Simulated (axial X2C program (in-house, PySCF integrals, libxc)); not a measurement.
# RuBe: relativistic diatomic calculation

System: RuBe, single determinant with M_S = 2 and |Λ| = 0 (not the lowest found).
Method: PBE0, spin-free X2C-1e, Ru dyall-cv3z, Be dyall-cv3z (cores contracted) (axial X2C program (in-house, PySCF integrals, libxc)).

### Input
```
{"zs": [44, 4], "q": 0, "bas": ["dyall-cv3z", "dyall-cv3z"], "levels": ["PBE0", "HF", "TPSSh"], "cc": true, "r0": 2.27, "thr": -2.0, "nmax": 90, "npts": 10, "nst": 2, "ntry": 6}
```

The line is the task of a batch: nuclear charges, charge, bases, the levels to run, a first guess of the distance and further settings. This report covers PBE0 without spin-orbit coupling. The log is that of the reference distance 1.934 Å, started from orbitals converged before.

Hardware: 1 thread of Arm Neoverse V2, 24 GiB of memory available, shared host.

The run was one of a batch that the task file lists, launched with:
```bash
python <driver script> task.json out
```

### Log
```
spin-free X2C-1e  PBE0
basis functions 204  fitting functions 920  grid points 5080
iter        total energy     max residual
   1      -4544.745759113     9.58e-05
   2      -4544.745759214     5.08e-05
   3      -4544.745759237     1.50e-05
   4      -4544.745759241     5.17e-06
converged
one-electron -6360.66871900  Coulomb 1905.10912363  exact exchange -33.79411631  xc functional -103.54881546  nuclear repulsion 48.15676790
```

### The points of the curve

```tsv
R (Å)	E (hartree)	dipole (D; origin at the first atom, positive when the second is positive)	highest filled (eV)	lowest empty (eV)
1.818	−4544.731925	−1.25	−4.45	−3.10
1.876	−4544.740035	−1.28	−4.50	−2.97
1.934	−4544.745759	−1.29	−4.55	−2.84
2.002	−4544.750013	−1.28	−4.60	−2.70
2.069	−4544.752184	−1.26	−4.65	−2.57
```

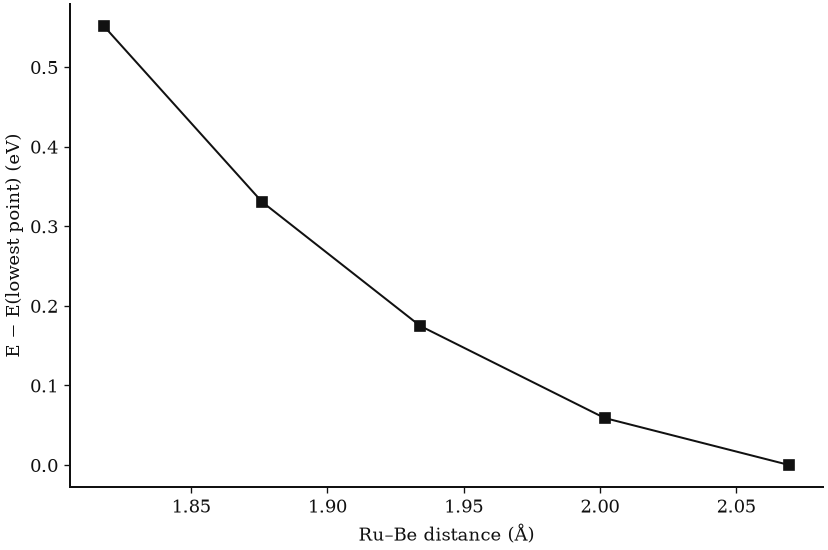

*Energy at 5 bond lengths, for one set of occupations held fixed; the line joins the points.*

The lowest point is at 2.07 Å, the end of the range, so no minimum is bracketed. The lowest point lies 1.66 eV below Ru + Be.

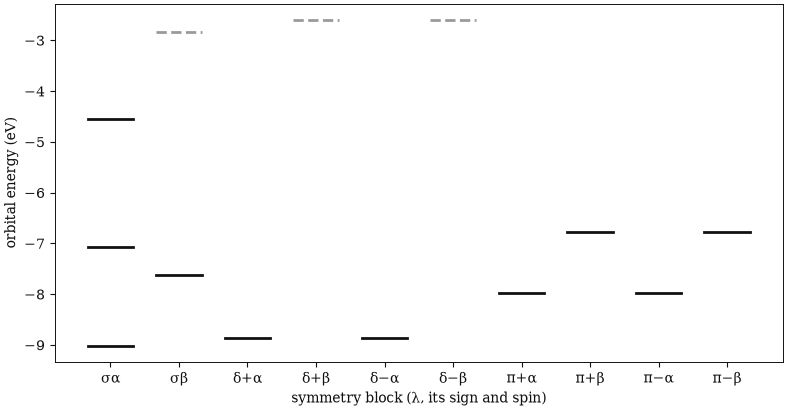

*Orbital energies near the frontier at 1.93 Å, filled (solid) and empty (dashed); a label such as π−α means λ = −1 and α spin.*

The highest filled orbital (σα; 46 % Be p, 23 % Ru p) lies at −4.55 eV, the lowest empty one (σβ; 54 % Ru d, 24 % Ru s) at −2.84 eV.

### Key numbers

| quantity | value |
| --- | --- |
| outcome | converged |
| largest ⟨S²⟩ along the curve | 6.05 |
| wall time | 7.2 s |
| peak memory | 0.67 GiB |

### Remarks

Limits: 5 of the 10 points asked for were kept.
